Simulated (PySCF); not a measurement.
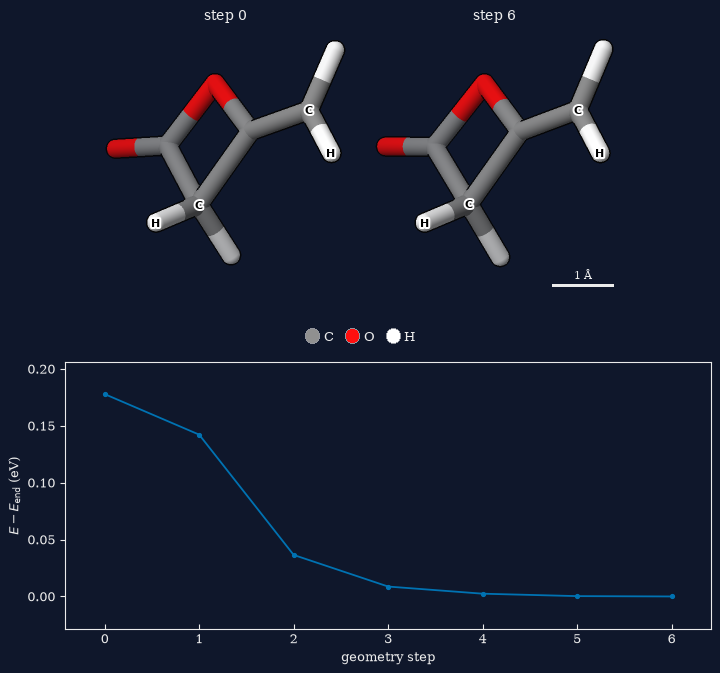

First and last geometry of a relaxation of C4H4O2, with the history of the run. The picture is a stick view, seen from a free direction.

The start comes from GFN2-xTB. Its atoms were then displaced at random by about 0.01 Å.

Theory: PBE0-D3(BJ)/def2-TZVP geometry optimisation, gas phase (PySCF). 

> What do the curves and the structures tell?

It converged. The largest move after the best rigid fit is that of an O atom, 0.042 Å. Largest moves by element: O 0.042 Å, C 0.038 Å, H 0.030 Å. Among the contacts that change: C–O 1.341 → 1.386 Å, C–O 1.214 → 1.179 Å, C–C 1.343 → 1.315 Å, C–H 1.062 → 1.090 Å. Among the angles between lasting bonds that change: C–C–O 134.3° → 139.7°, C–C–O 96.4° → 92.7°, C–C–H 116.3° → 114.0°. Over 6 geometry steps the energy falls by 0.178 eV.

```json
{"step": "0", "E − E(0), eV": "0.0000"}
{"step": "1", "E − E(0), eV": "-0.0356"}
{"step": "2", "E − E(0), eV": "-0.1413"}
{"step": "3", "E − E(0), eV": "-0.1691"}
{"step": "4", "E − E(0), eV": "-0.1754"}
{"step": "5", "E − E(0), eV": "-0.1775"}
{"step": "6", "E − E(0), eV": "-0.1778"}
```

The PBE0-D3(BJ)/def2-TZVP geometry optimisation behind this (10 atoms in its input) took 1.7 min on one thread of Arm Neoverse V1, with a peak memory of 0.95 GiB. The host was shared, so the time is rough.
